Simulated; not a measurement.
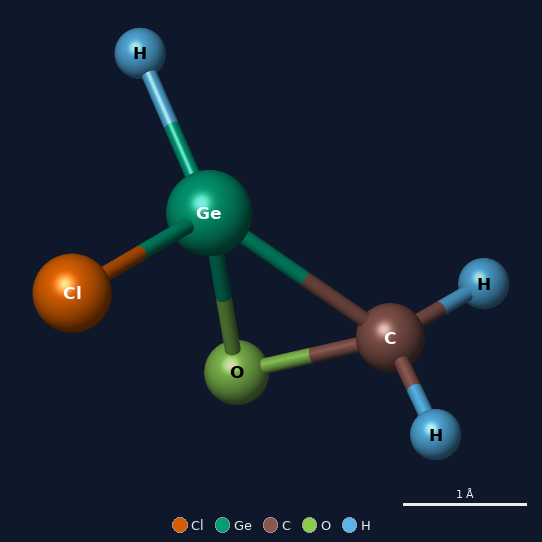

The picture shows the input geometry.

The calculation was set up as follows.

```yaml
crystal:
  periodic: [false, false, false]
  atoms:
    - {symbol: Cl, position_ang: [-2.578169, 0.083510, -0.235320]}
    - {symbol: Ge, position_ang: [-0.496962, 0.353667, -0.608964]}
    - {symbol: C, position_ang: [0.762941, -0.164430, 0.699459]}
    - {symbol: O, position_ang: [0.472990, -1.147661, -0.310186]}
    - {symbol: H, position_ang: [-0.273498, 0.987509, -1.972303]}
    - {symbol: H, position_ang: [1.779955, 0.226291, 0.685756]}
    - {symbol: H, position_ang: [0.393944, -0.406885, 1.695756]}
basis:
  gaussian: {orbitals: "6-31G*"}
hamiltonian: {xc: {name: r2SCAN}, dispersion: rvv10}
md: {timestep: 2 fs, n_steps: 20, ensemble: nvt_nose_hoover, temperature: 500, initial_velocities: maxwell_boltzmann, seed: 681}
```

It was started with:

```sh
dft run in.yaml --threads 2 --pin off --events-out ev --progress --plain --max-ram 4352MiB
```

Result (its end):

```
mean field -72159.54000850 eV, -2651.8141838194 hartree, gradient 2.5e-5 eV, S^2 0.000000; 1 other end points of the search recorded, 0 dependent functions left out
the calculation of the forces begins
reference -72159.54001832 eV, -2651.8141841802 hartree; 33, 33 occupied and 57, 57 virtual orbitals, 1020 factors
md step    20: t =    40.00 fs  T =   270.5 K  F+E_penalty+E_count = -72159.54000850 eV  E_kin = 0.174842 eV  conserved = -72159.37702302 eV  (30 SCF iters)
Total energy: -72159.54001832 eV, -2651.8141841802 hartree
Atom 0 at    -2.611355     0.096275    -0.214579 Å, force     0.292870    -0.107485    -0.147137 eV/Å
Atom 1 at    -0.495265     0.349365    -0.629740 Å, force    -0.015423     0.507471     0.844048 eV/Å
Atom 2 at     0.746961    -0.213845     0.731846 Å, force     1.249210     1.114076     1.770517 eV/Å
Atom 3 at     0.551162    -1.101419    -0.294790 Å, force    -0.588776    -1.983454    -1.525002 eV/Å
Atom 4 at    -0.226488     0.918273    -1.992402 Å, force     0.000722     0.063069    -0.410962 eV/Å
Atom 5 at     1.839717     0.086496     0.820257 Å, force    -1.241006     0.181807     0.092046 eV/Å
Atom 6 at     0.281648    -0.481940     1.718590 Å, force     0.302403     0.224517    -0.623511 eV/Å
Dipole moment:     0.256040     0.362516    -0.034796 e Å
```

The calculation finished and met its thresholds.

Run time: the calculation behind this (7 atoms in its input) took 37 s of wall time on 2 threads of AMD EPYC 9R45. The host was shared with other jobs. The program was a development build.
